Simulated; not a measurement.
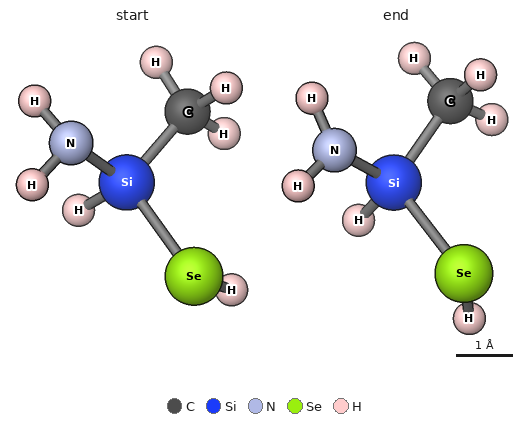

The structure of CH$_{7}$NSeSi (coarse preliminary run) before (left) and after (right) a relaxation, at one scale.

The picture is a ball-and-stick view, seen from a free direction.

The start comes from a force field.

Method: RKS PBE-D4/def2-SVP.

Input file:
```yaml
crystal:
  periodic: [false, false, false]
  atoms:
    - {symbol: C, position_ang: [-0.977800, 0.939500, -0.223200]}
    - {symbol: Si, position_ang: [0.151200, -0.402500, 0.179900]}
    - {symbol: N, position_ang: [1.741900, 0.280500, 0.507000]}
    - {symbol: Se, position_ang: [0.361900, -1.825800, -1.588200]}
    - {symbol: H, position_ang: [-0.655700, 1.521600, -1.146200]}
    - {symbol: H, position_ang: [-1.092900, 1.699600, 0.622200]}
    - {symbol: H, position_ang: [-2.003100, 0.564100, -0.442900]}
    - {symbol: H, position_ang: [-0.296200, -1.104400, 1.357900]}
    - {symbol: H, position_ang: [1.680200, 0.900200, 1.409100]}
    - {symbol: H, position_ang: [2.387500, -0.522000, 0.817000]}
    - {symbol: H, position_ang: [-1.231600, -2.107900, -1.472100]}
basis:
  gaussian: {orbitals: def2-SVP}
hamiltonian: {xc: pbe, dispersion: d4}
relax: {f_tol: 0.03, max_steps: 200}
```

Run as
```bash
dft run in.yaml --threads 4 --pin off --events-out ev --progress --plain --max-ram 10444MiB
```

Question: Summarise the run.

Answer: The energy falls by 0.567 eV in 8 accepted moves (9 points after the start). The largest force component goes from 2.3 to 0.0072 eV/Å. The line search rejected the trial step at point 8 of the run, counted from 0. The largest move after the best rigid fit is that of H11, 0.73 Å. By element the largest moves are H 0.73 Å, C 0.19 Å, N 0.17 Å, Se 0.12 Å, Si 0.10 Å. Among the contacts that change: Se4–H11 1.622 → 1.486 Å, C1–Si2 1.799 → 1.882 Å, N3–H9 1.096 → 1.023 Å, Si2–H8 1.442 → 1.514 Å. Bond angles that change, for instance: Si2–N3–H10 107.8° → 120.0°, Si2–N3–H9 108.7° → 119.0°, N3–Si2–H8 108.5° → 117.4°. Among other motions, groups turn about Si2–Se4 by about 35°. Cost: 13 s on 4 threads of Arm Neoverse V2, on a shared host.
